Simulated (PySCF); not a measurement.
## Atomic calculation for Te⁺

System: Te⁺, configuration 1s2 2s2 2p6 3s2 3p6 3d10 4s2 4p6 4d10 5s2 5p2 5d1, multiplicity 4.
Method: unrestricted r2SCAN0, def2-TZVPPD with ECP28, scalar-relativistic core potential (PySCF).

**Results in brief**

- outcome: converged
- total energy (valence electrons, under a core potential): −267.334884 hartree
- ⟨S²⟩: 3.751
- ⟨L²⟩: 7.66
- SCF iterations: 16
- hardware: 1 CPU thread, shared host
- CPU time: 6.8 s (integrals apart)

**Notes**

The driver held the occupations shell by shell, and empty p levels lie below the filled 5d. This is not the ground configuration of the species. ⟨L²⟩ departs from that of the intended term, so the determinant mixes terms.

**Input file**
```python
from pyscf import gto, scf, dft, mp, cc
mol = gto.M(atom="Te 0 0 0", charge=1, spin=3, symmetry="D2h",
            basis="def2-TZVPPD",
            ecp="def2-TZVPPD")
mf = dft.UKS(mol, xc="HYB_MGGA_XC_R2SCAN0")
mf.irrep_nelec = {'Ag': (5, 4), 'B1g': (1, 1), 'B2g': (1, 1), 'B3g': (1, 1), 'B1u': (1, 1), 'B2u': (2, 1), 'B3u': (2, 1)}
mf.kernel()
```

The script is an equivalent of what the driver set up; the driver started from orbitals of its own, so the log can be shorter than this script's would be, and it computed the properties (radii, ⟨L²⟩, response) afterwards. It held the occupations shell by shell, which the script's counts by irreducible representation don't always enforce.

**The program's output (extracts)**
```
damping factor = 0
level_shift factor = 0
DIIS = <class 'pyscf.scf.diis.CDIIS'>
diis_start_cycle = 1
diis_space = 10
diis_damp = 0
SCF conv_tol = 1e-09
SCF conv_tol_grad = None
number electrons alpha = 13  beta = 10
XC functionals = HYB_MGGA_XC_R2SCAN0
    M. Bursch, H. Neugebauer, S. Ehlert, and S. Grimme.,  J. Chem. Phys. 156, 134105 (2022)
cycle= 1 E= -267.339433187903  delta_E= -0.00848  |g|= 0.0173  |ddm|= 0.475
cycle= 2 E= -267.345029318965  delta_E= -0.0056  |g|= 0.0159  |ddm|= 0.467
cycle= 3 E= -267.349186257672  delta_E= -0.00416  |g|= 0.0153  |ddm|= 0.378
cycle= 4 E= -267.354731501674  delta_E= -0.00555  |g|= 0.00953  |ddm|= 0.687
cycle= 5 E= -267.337613586243  delta_E= 0.0171  |g|= 0.0346  |ddm|= 1.88
cycle= 6 E= -267.338396490025  delta_E= -0.000783  |g|= 0.0332  |ddm|= 0.0785
cycle= 7 E= -267.343193601005  delta_E= -0.0048  |g|= 0.0188  |ddm|=  1.7
cycle= 8 E= -267.339697366454  delta_E= 0.0035  |g|= 0.0221  |ddm|= 1.72
cycle= 9 E= -267.335167692131  delta_E= 0.00453  |g|= 0.0106  |ddm|= 1.29
cycle= 10 E= -267.334825354728  delta_E= 0.000342  |g|= 0.00807  |ddm|= 0.204
cycle= 11 E= -267.335549768167  delta_E= -0.000724  |g|= 0.0105  |ddm|= 0.292
cycle= 12 E= -267.334924189611  delta_E= 0.000626  |g|= 0.00469  |ddm|= 0.226
cycle= 13 E= -267.334922307506  delta_E= 1.88e-06  |g|= 0.00226  |ddm|= 0.0231
cycle= 14 E= -267.334883781305  delta_E= 3.85e-05  |g|= 0.000244  |ddm|= 0.0735
cycle= 15 E= -267.334883539751  delta_E= 2.42e-07  |g|= 4.38e-05  |ddm|= 0.00656
cycle= 16 E= -267.334883540109  delta_E= -3.58e-10  |g|= 2.33e-05  |ddm|= 0.000603
converged SCF energy = -267.334883540109  <S^2> = 3.7513967  2S+1 = 4.0006983
```

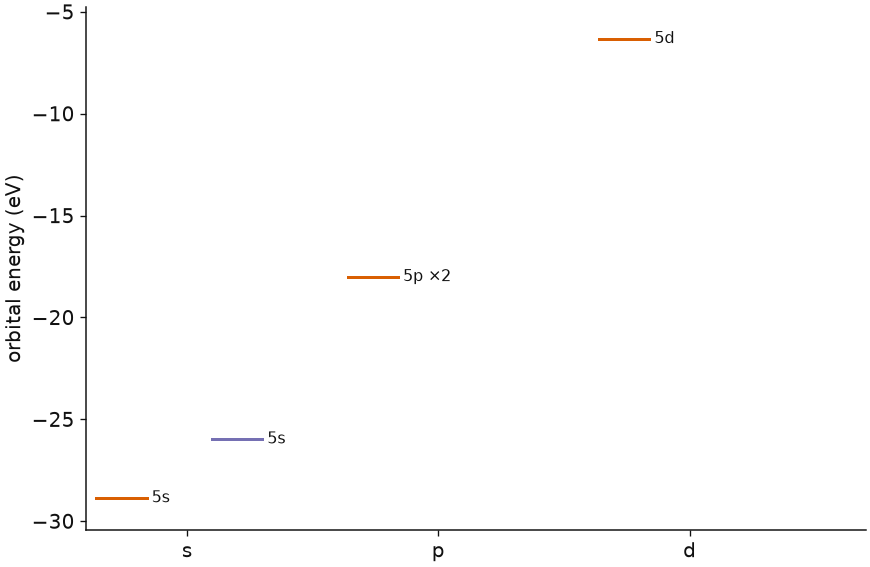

**Figure 1.** Orbital energies of the mean field, from the top down to −28.9 eV, by angular momentum, α spin at the left of each column and β at the right; ×n counts the orbitals under one label. Empty levels that the record names by l alone aren't drawn. The highest filled orbital is 5d α at −6.33 eV, the lowest empty one p α at −15.7 eV.
